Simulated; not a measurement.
# ZnNH$_{6}$OF: molecular dynamics (part 1 of 5)

System: ZnNH$_{6}$OF.
Method: RKS B3LYP/def2-SVP.

It belongs to a series of runs on one base structure; here: dynamics from the highest image of the converged band. Figures and captions count atoms from 1; the log counts them from 0 in places.

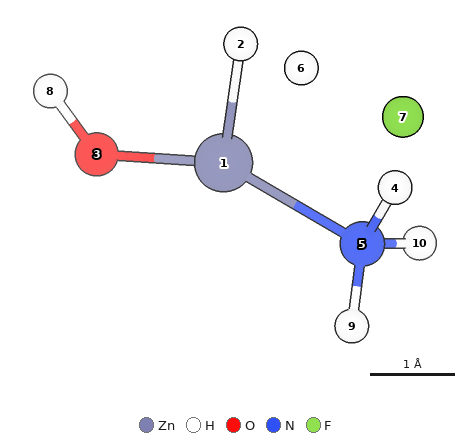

Figure 1. The starting structure (ball-and-stick view, seen at a tilt; atoms are numbered from 1 in the order of the input). Sticks mark near contacts.

**Input file**
```yaml
crystal:
  periodic: [false, false, false]
  atoms:
    - { symbol: Zn, position_ang: [0.390528, -0.542837, -0.607187] }
    - { symbol: H, position_ang: [1.150653, -0.45928, 1.151303] }
    - { symbol: O, position_ang: [1.293537, -1.603195, -1.738206] }
    - { symbol: H, position_ang: [-0.863384, 1.011201, 0.818802] }
    - { symbol: "N", position_ang: [-1.12135, 0.662679, -0.326319] }
    - { symbol: H, position_ang: [0.618302, 0.136885, 1.477027] }
    - { symbol: F, position_ang: [-0.343873, 1.126169, 1.89977] }
    - { symbol: H, position_ang: [2.073074, -2.007312, -1.33538] }
    - { symbol: H, position_ang: [-1.158007, 1.460073, -0.965043] }
    - { symbol: H, position_ang: [-2.039579, 0.215616, -0.374766] }
basis:
  gaussian: { orbitals: def2-SVP }
hamiltonian:
  xc: b3lyp
md:
  timestep: 0.5
  n_steps: 182
  ensemble: nve
  temperature: 100.0
  initial_velocities: maxwell_boltzmann
  seed: 3538
```

Hardware: 2 threads of Intel Xeon @ 2.50GHz (Skylake/Cascade Lake), 12 GiB of memory available, shared host.

Command:
```bash
dft run input.yaml --threads 2 --pin off --max-ram 3072MiB --backend cpu --events-out ev --progress --plain --runs-dir out
```

**Output**
```
Engine: dft, x86_64-unknown-linux-gnu
Functional definition: B3LYP
  parameter a0 = 0.2
  parameter ax = 0.72
  parameter ac = 0.81
  exchange = (1 - a0 - ax)*slater_x + ax*b88_x + a0*exact_x
  correlation = (1 - ac)*vwn_rpa_c + ac*lyp_c
1090 factors; integrals over basis functions are off by at most 3.3e-4 eV
mean field evaluation 1: about -54748.1326 eV, gradient 8.6e1 eV
mean field evaluation 2: about -54699.3330 eV, gradient 1.7e2 eV
mean field evaluation 4: about -54760.6320 eV, gradient 1.2e1 eV
mean field evaluation 8: about -54760.9494 eV, gradient 3.0e-1 eV
mean field evaluation 16: about -54760.9497 eV, gradient 1.0e-5 eV
mean field -54760.94968319 eV, -2012.4277825523 hartree, gradient 1.1e-5 eV, S^2 0.000000; 0 other end points of the search recorded, 0 dependent functions left out
the calculation of the forces begins
reference -54760.94993449 eV, -2012.4277917876 hartree; 30, 30 occupied and 73, 73 virtual orbitals, 1090 factors
md step     0: t =     0.00 fs  T =   100.0 K  F+E_penalty+E_count = -54760.94968319 eV  E_kin = 0.103408 eV  conserved = -54760.84627519 eV  (28 SCF iters)
these checks for a lower state are left out or cut short: starts, cluster_reference, orbital_swaps, neighbouring_geometries, increment
1090 factors; integrals over basis functions are off by at most 3.4e-4 eV
mean field -54760.94729252 eV, -2012.4276946967 hartree, gradient 1.9e-5 eV, S^2 0.000000; 0 other end points of the search recorded, 0 dependent functions left out
the calculation of the forces begins
reference -54760.94754389 eV, -2012.4277039345 hartree; 30, 30 occupied and 73, 73 virtual orbitals, 1090 factors
md step     1: t =     0.50 fs  T =    97.7 K  F+E_penalty+E_count = -54760.94729252 eV  E_kin = 0.101073 eV  conserved = -54760.84621937 eV  (32 SCF iters)
[... from here on the SCF iterations and repeated set-up lines of each step are left out, up to the last step ...]
md step     2: t =     1.00 fs  T =    91.8 K  F+E_penalty+E_count = -54760.94096615 eV  E_kin = 0.094886 eV  conserved = -54760.84607993 eV  (32 SCF iters)
md step     3: t =     1.50 fs  T =    84.1 K  F+E_penalty+E_count = -54760.93286023 eV  E_kin = 0.086943 eV  conserved = -54760.84591763 eV  (25 SCF iters)
md step     4: t =     2.00 fs  T =    77.1 K  F+E_penalty+E_count = -54760.92548934 eV  E_kin = 0.079688 eV  conserved = -54760.84580182 eV  (25 SCF iters)
md step     5: t =     2.50 fs  T =    72.4 K  F+E_penalty+E_count = -54760.92065816 eV  E_kin = 0.074883 eV  conserved = -54760.84577530 eV  (25 SCF iters)
md step     6: t =     3.00 fs  T =    70.6 K  F+E_penalty+E_count = -54760.91880002 eV  E_kin = 0.072967 eV  conserved = -54760.84583344 eV  (25 SCF iters)
md step     7: t =     3.50 fs  T =    70.7 K  F+E_penalty+E_count = -54760.91903544 eV  E_kin = 0.073103 eV  conserved = -54760.84593263 eV  (25 SCF iters)
md step     8: t =     4.00 fs  T =    71.4 K  F+E_penalty+E_count = -54760.91983366 eV  E_kin = 0.073815 eV  conserved = -54760.84601856 eV  (25 SCF iters)
md step     9: t =     4.50 fs  T =    71.4 K  F+E_penalty+E_count = -54760.91985340 eV  E_kin = 0.073800 eV  conserved = -54760.84605346 eV  (25 SCF iters)
md step    10: t =     5.00 fs  T =    70.1 K  F+E_penalty+E_count = -54760.91854391 eV  E_kin = 0.072516 eV  conserved = -54760.84602745 eV  (24 SCF iters)
md step    11: t =     5.50 fs  T =    68.0 K  F+E_penalty+E_count = -54760.91631139 eV  E_kin = 0.070355 eV  conserved = -54760.84595642 eV  (25 SCF iters)
md step    12: t =     6.00 fs  T =    66.1 K  F+E_penalty+E_count = -54760.91427445 eV  E_kin = 0.068402 eV  conserved = -54760.84587265 eV  (25 SCF iters)
md step    13: t =     6.50 fs  T =    65.7 K  F+E_penalty+E_count = -54760.91375376 eV  E_kin = 0.067941 eV  conserved = -54760.84581286 eV  (25 SCF iters)
md step    14: t =     7.00 fs  T =    67.6 K  F+E_penalty+E_count = -54760.91569310 eV  E_kin = 0.069889 eV  conserved = -54760.84580420 eV  (24 SCF iters)
md step    15: t =     7.50 fs  T =    71.9 K  F+E_penalty+E_count = -54760.92023793 eV  E_kin = 0.074387 eV  conserved = -54760.84585138 eV  (25 SCF iters)
md step    16: t =     8.00 fs  T =    78.1 K  F+E_penalty+E_count = -54760.92667048 eV  E_kin = 0.080739 eV  conserved = -54760.84593177 eV  (32 SCF iters)
md step    17: t =     8.50 fs  T =    84.9 K  F+E_penalty+E_count = -54760.93376891 eV  E_kin = 0.087765 eV  conserved = -54760.84600430 eV  (31 SCF iters)
md step    18: t =     9.00 fs  T =    91.3 K  F+E_penalty+E_count = -54760.94044488 eV  E_kin = 0.094415 eV  conserved = -54760.84603038 eV  (31 SCF iters)
md step    19: t =     9.50 fs  T =    97.0 K  F+E_penalty+E_count = -54760.94633483 eV  E_kin = 0.100339 eV  conserved = -54760.84599624 eV  (32 SCF iters)
md step    20: t =    10.00 fs  T =   102.6 K  F+E_penalty+E_count = -54760.95200316 eV  E_kin = 0.106080 eV  conserved = -54760.84592291 eV  (28 SCF iters)
md step    21: t =    10.50 fs  T =   109.0 K  F+E_penalty+E_count = -54760.95861108 eV  E_kin = 0.112756 eV  conserved = -54760.84585475 eV  (32 SCF iters)
md step    22: t =    11.00 fs  T =   117.4 K  F+E_penalty+E_count = -54760.96723172 eV  E_kin = 0.121400 eV  conserved = -54760.84583137 eV  (31 SCF iters)
md step    23: t =    11.50 fs  T =   128.0 K  F+E_penalty+E_count = -54760.97824084 eV  E_kin = 0.132380 eV  conserved = -54760.84586118 eV  (31 SCF iters)
md step    24: t =    12.00 fs  T =   140.5 K  F+E_penalty+E_count = -54760.99117402 eV  E_kin = 0.145256 eV  conserved = -54760.84591849 eV  (32 SCF iters)
md step    25: t =    12.50 fs  T =   153.9 K  F+E_penalty+E_count = -54761.00510956 eV  E_kin = 0.159147 eV  conserved = -54760.84596253 eV  (31 SCF iters)
md step    26: t =    13.00 fs  T =   167.6 K  F+E_penalty+E_count = -54761.01929419 eV  E_kin = 0.173332 eV  conserved = -54760.84596231 eV  (31 SCF iters)
md step    27: t =    13.50 fs  T =   181.5 K  F+E_penalty+E_count = -54761.03363597 eV  E_kin = 0.187725 eV  conserved = -54760.84591066 eV  (31 SCF iters)
md step    28: t =    14.00 fs  T =   196.3 K  F+E_penalty+E_count = -54761.04885038 eV  E_kin = 0.203028 eV  conserved = -54760.84582231 eV  (30 SCF iters)
md step    29: t =    14.50 fs  T =   213.3 K  F+E_penalty+E_count = -54761.06626399 eV  E_kin = 0.220537 eV  conserved = -54760.84572687 eV  (31 SCF iters)
md step    30: t =    15.00 fs  T =   233.7 K  F+E_penalty+E_count = -54761.08737156 eV  E_kin = 0.241706 eV  conserved = -54760.84566530 eV  (31 SCF iters)
md step    31: t =    15.50 fs  T =   258.7 K  F+E_penalty+E_count = -54761.11321742 eV  E_kin = 0.267530 eV  conserved = -54760.84568775 eV  (31 SCF iters)
md step    32: t =    16.00 fs  T =   288.0 K  F+E_penalty+E_count = -54761.14365317 eV  E_kin = 0.297802 eV  conserved = -54760.84585086 eV  (30 SCF iters)
md step    33: t =    16.50 fs  T =   319.5 K  F+E_penalty+E_count = -54761.17656343 eV  E_kin = 0.330364 eV  conserved = -54760.84619964 eV  (30 SCF iters)
md step    34: t =    17.00 fs  T =   348.7 K  F+E_penalty+E_count = -54761.20730777 eV  E_kin = 0.360565 eV  conserved = -54760.84674286 eV  (30 SCF iters)
md step    35: t =    17.50 fs  T =   368.8 K  F+E_penalty+E_count = -54761.22879034 eV  E_kin = 0.381383 eV  conserved = -54760.84740714 eV  (30 SCF iters)
md step    36: t =    18.00 fs  T =   372.2 K  F+E_penalty+E_count = -54761.23282348 eV  E_kin = 0.384851 eV  conserved = -54760.84797248 eV  (30 SCF iters)
md step    37: t =    18.50 fs  T =   353.5 K  F+E_penalty+E_count = -54761.21361466 eV  E_kin = 0.365569 eV  conserved = -54760.84804556 eV  (30 SCF iters)
md step    38: t =    19.00 fs  T =   315.5 K  F+E_penalty+E_count = -54761.17344910 eV  E_kin = 0.326211 eV  conserved = -54760.84723807 eV  (30 SCF iters)
md step    39: t =    19.50 fs  T =   272.6 K  F+E_penalty+E_count = -54761.12755339 eV  E_kin = 0.281875 eV  conserved = -54760.84567840 eV  (27 SCF iters)
md step    40: t =    20.00 fs  T =   248.1 K  F+E_penalty+E_count = -54761.10095509 eV  E_kin = 0.256572 eV  conserved = -54760.84438285 eV  (32 SCF iters)
md step    41: t =    20.50 fs  T =   259.9 K  F+E_penalty+E_count = -54761.11327076 eV  E_kin = 0.268756 eV  conserved = -54760.84451482 eV  (32 SCF iters)
md step    42: t =    21.00 fs  T =   306.0 K  F+E_penalty+E_count = -54761.16248474 eV  E_kin = 0.316476 eV  conserved = -54760.84600862 eV  (31 SCF iters)
md step    43: t =    21.50 fs  T =   365.9 K  F+E_penalty+E_count = -54761.22600394 eV  E_kin = 0.378381 eV  conserved = -54760.84762254 eV  (32 SCF iters)
md step    44: t =    22.00 fs  T =   415.7 K  F+E_penalty+E_count = -54761.27821669 eV  E_kin = 0.429858 eV  conserved = -54760.84835854 eV  (31 SCF iters)
md step    45: t =    22.50 fs  T =   442.3 K  F+E_penalty+E_count = -54761.30552912 eV  E_kin = 0.457365 eV  conserved = -54760.84816428 eV  (31 SCF iters)
md step    46: t =    23.00 fs  T =   445.6 K  F+E_penalty+E_count = -54761.30832086 eV  E_kin = 0.460821 eV  conserved = -54760.84749968 eV  (30 SCF iters)
md step    47: t =    23.50 fs  T =   433.3 K  F+E_penalty+E_count = -54761.29484795 eV  E_kin = 0.448059 eV  conserved = -54760.84678860 eV  (30 SCF iters)
md step    48: t =    24.00 fs  T =   414.6 K  F+E_penalty+E_count = -54761.27492961 eV  E_kin = 0.428690 eV  conserved = -54760.84623939 eV  (30 SCF iters)
md step    49: t =    24.50 fs  T =   397.1 K  F+E_penalty+E_count = -54761.25651570 eV  E_kin = 0.410619 eV  conserved = -54760.84589714 eV  (30 SCF iters)
md step    50: t =    25.00 fs  T =   385.8 K  F+E_penalty+E_count = -54761.24470657 eV  E_kin = 0.398973 eV  conserved = -54760.84573329 eV  (30 SCF iters)
md step    51: t =    25.50 fs  T =   383.2 K  F+E_penalty+E_count = -54761.24199969 eV  E_kin = 0.396301 eV  conserved = -54760.84569844 eV  (31 SCF iters)
md step    52: t =    26.00 fs  T =   389.9 K  F+E_penalty+E_count = -54761.24894817 eV  E_kin = 0.403207 eV  conserved = -54760.84574162 eV  (31 SCF iters)
md step    53: t =    26.50 fs  T =   405.3 K  F+E_penalty+E_count = -54761.26489331 eV  E_kin = 0.419075 eV  conserved = -54760.84581859 eV  (31 SCF iters)
md step    54: t =    27.00 fs  T =   428.1 K  F+E_penalty+E_count = -54761.28861403 eV  E_kin = 0.442712 eV  conserved = -54760.84590244 eV  (32 SCF iters)
md step    55: t =    27.50 fs  T =   457.1 K  F+E_penalty+E_count = -54761.31871898 eV  E_kin = 0.472723 eV  conserved = -54760.84599591 eV  (31 SCF iters)
md step    56: t =    28.00 fs  T =   490.8 K  F+E_penalty+E_count = -54761.35361728 eV  E_kin = 0.507490 eV  conserved = -54760.84612678 eV  (31 SCF iters)
md step    57: t =    28.50 fs  T =   526.8 K  F+E_penalty+E_count = -54761.39111127 eV  E_kin = 0.544776 eV  conserved = -54760.84633511 eV  (27 SCF iters)
md step    58: t =    29.00 fs  T =   562.1 K  F+E_penalty+E_count = -54761.42786061 eV  E_kin = 0.581213 eV  conserved = -54760.84664793 eV  (30 SCF iters)
md step    59: t =    29.50 fs  T =   591.8 K  F+E_penalty+E_count = -54761.45906386 eV  E_kin = 0.611998 eV  conserved = -54760.84706543 eV  (30 SCF iters)
md step    60: t =    30.00 fs  T =   610.3 K  F+E_penalty+E_count = -54761.47859804 eV  E_kin = 0.631055 eV  conserved = -54760.84754279 eV  (30 SCF iters)
md step    61: t =    30.50 fs  T =   611.1 K  F+E_penalty+E_count = -54761.47990206 eV  E_kin = 0.631951 eV  conserved = -54760.84795101 eV  (30 SCF iters)
md step    62: t =    31.00 fs  T =   590.0 K  F+E_penalty+E_count = -54761.45813737 eV  E_kin = 0.610101 eV  conserved = -54760.84803589 eV  (30 SCF iters)
md step    63: t =    31.50 fs  T =   547.9 K  F+E_penalty+E_count = -54761.41402697 eV  E_kin = 0.566542 eV  conserved = -54760.84748490 eV  (30 SCF iters)
md step    64: t =    32.00 fs  T =   495.0 K  F+E_penalty+E_count = -54761.35806946 eV  E_kin = 0.511834 eV  conserved = -54760.84623576 eV  (31 SCF iters)
md step    65: t =    32.50 fs  T =   450.4 K  F+E_penalty+E_count = -54761.31058568 eV  E_kin = 0.465733 eV  conserved = -54760.84485264 eV  (32 SCF iters)
md step    66: t =    33.00 fs  T =   433.7 K  F+E_penalty+E_count = -54761.29281714 eV  E_kin = 0.448497 eV  conserved = -54760.84432018 eV  (32 SCF iters)
md step    67: t =    33.50 fs  T =   452.3 K  F+E_penalty+E_count = -54761.31276213 eV  E_kin = 0.467690 eV  conserved = -54760.84507230 eV  (31 SCF iters)
md step    68: t =    34.00 fs  T =   495.8 K  F+E_penalty+E_count = -54761.35912802 eV  E_kin = 0.512656 eV  conserved = -54760.84647217 eV  (32 SCF iters)
md step    69: t =    34.50 fs  T =   544.2 K  F+E_penalty+E_count = -54761.41027753 eV  E_kin = 0.562728 eV  conserved = -54760.84754905 eV  (32 SCF iters)
md step    70: t =    35.00 fs  T =   580.7 K  F+E_penalty+E_count = -54761.44837566 eV  E_kin = 0.600495 eV  conserved = -54760.84788018 eV  (30 SCF iters)
md step    71: t =    35.50 fs  T =   598.3 K  F+E_penalty+E_count = -54761.46634857 eV  E_kin = 0.618718 eV  conserved = -54760.84763100 eV  (30 SCF iters)
md step    72: t =    36.00 fs  T =   598.7 K  F+E_penalty+E_count = -54761.46623039 eV  E_kin = 0.619085 eV  conserved = -54760.84714572 eV  (30 SCF iters)
md step    73: t =    36.50 fs  T =   587.6 K  F+E_penalty+E_count = -54761.45432086 eV  E_kin = 0.607647 eV  conserved = -54760.84667431 eV  (30 SCF iters)
md step    74: t =    37.00 fs  T =   571.5 K  F+E_penalty+E_count = -54761.43732033 eV  E_kin = 0.590997 eV  conserved = -54760.84632315 eV  (30 SCF iters)
md step    75: t =    37.50 fs  T =   555.5 K  F+E_penalty+E_count = -54761.42049934 eV  E_kin = 0.574402 eV  conserved = -54760.84609699 eV  (28 SCF iters)
md step    76: t =    38.00 fs  T =   543.0 K  F+E_penalty+E_count = -54761.40742813 eV  E_kin = 0.561474 eV  conserved = -54760.84595369 eV  (31 SCF iters)
md step    77: t =    38.50 fs  T =   536.4 K  F+E_penalty+E_count = -54761.40048029 eV  E_kin = 0.554631 eV  conserved = -54760.84584914 eV  (31 SCF iters)
md step    78: t =    39.00 fs  T =   537.3 K  F+E_penalty+E_count = -54761.40142214 eV  E_kin = 0.555654 eV  conserved = -54760.84576786 eV  (31 SCF iters)
md step    79: t =    39.50 fs  T =   547.2 K  F+E_penalty+E_count = -54761.41160997 eV  E_kin = 0.565875 eV  conserved = -54760.84573543 eV  (30 SCF iters)
md step    80: t =    40.00 fs  T =   566.5 K  F+E_penalty+E_count = -54761.43159305 eV  E_kin = 0.585776 eV  conserved = -54760.84581731 eV  (30 SCF iters)
md step    81: t =    40.50 fs  T =   593.8 K  F+E_penalty+E_count = -54761.46016010 eV  E_kin = 0.614057 eV  conserved = -54760.84610314 eV  (30 SCF iters)
md step    82: t =    41.00 fs  T =   625.1 K  F+E_penalty+E_count = -54761.49306654 eV  E_kin = 0.646385 eV  conserved = -54760.84668158 eV  (30 SCF iters)
md step    83: t =    41.50 fs  T =   652.1 K  F+E_penalty+E_count = -54761.52190541 eV  E_kin = 0.674328 eV  conserved = -54760.84757776 eV  (30 SCF iters)
md step    84: t =    42.00 fs  T =   662.9 K  F+E_penalty+E_count = -54761.53414725 eV  E_kin = 0.685527 eV  conserved = -54760.84861980 eV  (31 SCF iters)
md step    85: t =    42.50 fs  T =   645.1 K  F+E_penalty+E_count = -54761.51632567 eV  E_kin = 0.667063 eV  conserved = -54760.84926274 eV  (31 SCF iters)
md step    86: t =    43.00 fs  T =   593.7 K  F+E_penalty+E_count = -54761.46257900 eV  E_kin = 0.613939 eV  conserved = -54760.84863956 eV  (30 SCF iters)
md step    87: t =    43.50 fs  T =   522.6 K  F+E_penalty+E_count = -54761.38675587 eV  E_kin = 0.540392 eV  conserved = -54760.84636425 eV  (31 SCF iters)
md step    88: t =    44.00 fs  T =   466.1 K  F+E_penalty+E_count = -54761.32580755 eV  E_kin = 0.482029 eV  conserved = -54760.84377899 eV  (32 SCF iters)
md step    89: t =    44.50 fs  T =   459.6 K  F+E_penalty+E_count = -54761.31864237 eV  E_kin = 0.475304 eV  conserved = -54760.84333846 eV  (31 SCF iters)
md step    90: t =    45.00 fs  T =   508.8 K  F+E_penalty+E_count = -54761.37167456 eV  E_kin = 0.526122 eV  conserved = -54760.84555234 eV  (32 SCF iters)
md step    91: t =    45.50 fs  T =   583.8 K  F+E_penalty+E_count = -54761.45190959 eV  E_kin = 0.603661 eV  conserved = -54760.84824814 eV  (31 SCF iters)
md step    92: t =    46.00 fs  T =   645.5 K  F+E_penalty+E_count = -54761.51701995 eV  E_kin = 0.667522 eV  conserved = -54760.84949759 eV  (31 SCF iters)
md step    93: t =    46.50 fs  T =   672.0 K  F+E_penalty+E_count = -54761.54416281 eV  E_kin = 0.694945 eV  conserved = -54760.84921766 eV  (31 SCF iters)
md step    94: t =    47.00 fs  T =   662.8 K  F+E_penalty+E_count = -54761.53364081 eV  E_kin = 0.685422 eV  conserved = -54760.84821864 eV  (27 SCF iters)
md step    95: t =    47.50 fs  T =   629.6 K  F+E_penalty+E_count = -54761.49817296 eV  E_kin = 0.651019 eV  conserved = -54760.84715439 eV  (30 SCF iters)
md step    96: t =    48.00 fs  T =   586.6 K  F+E_penalty+E_count = -54761.45293259 eV  E_kin = 0.606629 eV  conserved = -54760.84630312 eV  (30 SCF iters)
md step    97: t =    48.50 fs  T =   546.4 K  F+E_penalty+E_count = -54761.41070449 eV  E_kin = 0.564982 eV  conserved = -54760.84572203 eV  (30 SCF iters)
md step    98: t =    49.00 fs  T =   517.4 K  F+E_penalty+E_count = -54761.38047646 eV  E_kin = 0.535080 eV  conserved = -54760.84539668 eV  (31 SCF iters)
md step    99: t =    49.50 fs  T =   504.8 K  F+E_penalty+E_count = -54761.36733337 eV  E_kin = 0.522023 eV  conserved = -54760.84531019 eV  (31 SCF iters)
md step   100: t =    50.00 fs  T =   509.7 K  F+E_penalty+E_count = -54761.37257132 eV  E_kin = 0.527114 eV  conserved = -54760.84545725 eV  (31 SCF iters)
md step   101: t =    50.50 fs  T =   529.8 K  F+E_penalty+E_count = -54761.39372983 eV  E_kin = 0.547882 eV  conserved = -54760.84584751 eV  (30 SCF iters)
md step   102: t =    51.00 fs  T =   559.0 K  F+E_penalty+E_count = -54761.42453934 eV  E_kin = 0.578049 eV  conserved = -54760.84649072 eV  (30 SCF iters)
md step   103: t =    51.50 fs  T =   587.6 K  F+E_penalty+E_count = -54761.45499286 eV  E_kin = 0.607628 eV  conserved = -54760.84736490 eV  (30 SCF iters)
md step   104: t =    52.00 fs  T =   603.2 K  F+E_penalty+E_count = -54761.47207539 eV  E_kin = 0.623741 eV  conserved = -54760.84833447 eV  (30 SCF iters)
md step   105: t =    52.50 fs  T =   593.2 K  F+E_penalty+E_count = -54761.46238144 eV  E_kin = 0.613367 eV  conserved = -54760.84901479 eV  (30 SCF iters)
md step   106: t =    53.00 fs  T =   550.9 K  F+E_penalty+E_count = -54761.41839633 eV  E_kin = 0.569668 eV  conserved = -54760.84872877 eV  (31 SCF iters)
md step   107: t =    53.50 fs  T =   484.8 K  F+E_penalty+E_count = -54761.34831406 eV  E_kin = 0.501351 eV  conserved = -54760.84696335 eV  (31 SCF iters)
md step   108: t =    54.00 fs  T =   423.0 K  F+E_penalty+E_count = -54761.28189439 eV  E_kin = 0.437466 eV  conserved = -54760.84442882 eV  (32 SCF iters)
```

Run time: the B3LYP/def2-SVP dynamics run behind this (10 atoms in its input) needed 9.3 min of wall time on 2 threads of Intel Xeon Platinum 8259CL (Skylake/Cascade Lake). The machine was shared, and the program was a development build.
